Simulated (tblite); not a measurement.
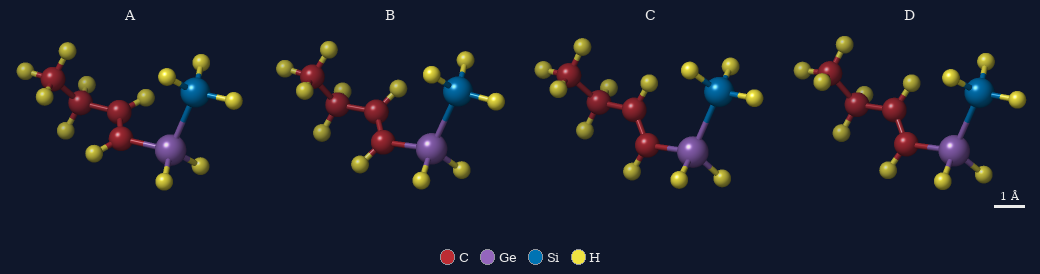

4 geometries from one relaxation of C₄H₁₂GeSi, in shuffled order. Style: ball-and-stick. Shown at a tilt.

Theory: GFN2-xTB geometry optimisation, gas phase in tblite. 

Put them in the order of the run, from the start to the converged end.

Answer. A, B, D, C. They are steps 0, 45, 70, 154, at +25.6 kJ/mol, +5.52 kJ/mol, +1.49 kJ/mol relative to the last. The energy falls by 25.6 kJ/mol in 154 geometry steps. The atom that moves furthest after the best rigid fit is an H atom (1.30 Å). Largest moves by element: H 1.30 Å, C 0.41 Å, Si 0.18 Å, Ge 0.11 Å. Near-neighbour distances that change, for instance: Ge–H 1.559 → 1.515 Å, Ge–Si 2.304 → 2.336 Å, C–Ge 1.920 → 1.950 Å, C–H 1.109 → 1.088 Å. Among the angles between lasting bonds that change: H–Ge–H 109.6° → 100.7°, Si–Ge–H 109.3° → 114.6°, Si–Ge–H 109.8° → 114.3°. Among other motions, groups turn about C–Ge by about 55°, C–C by about 55°.

Time and hardware: the GFN2-xTB geometry optimisation behind this (18 atoms in its input) took 1.1 s on one thread of Arm Neoverse V1, with a peak memory of 0.18 GiB. The host was shared with other jobs, which can slow a run.
